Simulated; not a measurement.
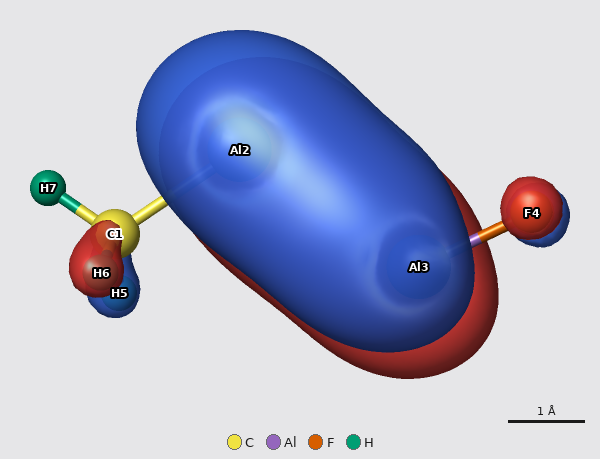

*CH$_{3}$Al$_{2}$F. The LUMO at ±0.08 Å⁻³ᐟ² (blue and red are the two phases), seen at a tilt.*

Geometry: B3LYP/6-31G*.

Theory: isolated molecule in a Gaussian basis; Kohn-Sham density functional theory, functional PBE0.

```tsv
atom	x (Å)	y (Å)	z (Å)
C	1.7239	-0.0923	-0.5086
Al	0.4298	-0.4557	0.9736
Al	-2.0690	0.9923	0.6519
F	-3.3052	0.8473	1.7671
H	1.3245	-0.3866	-1.4905
H	1.9873	0.9735	-0.5798
H	2.6617	-0.6471	-0.3626
```

> Where does this orbital lie, and at what energy?

By Hirshfeld shares it lies mainly on Al2 (about 50 %) and Al3 (about 40 %). Its energy is −2.35 eV.

The run behind this (7 atoms in its input) took 9.3 s of wall time on one thread of Arm Neoverse V1. The host was shared, and the program was a development build.
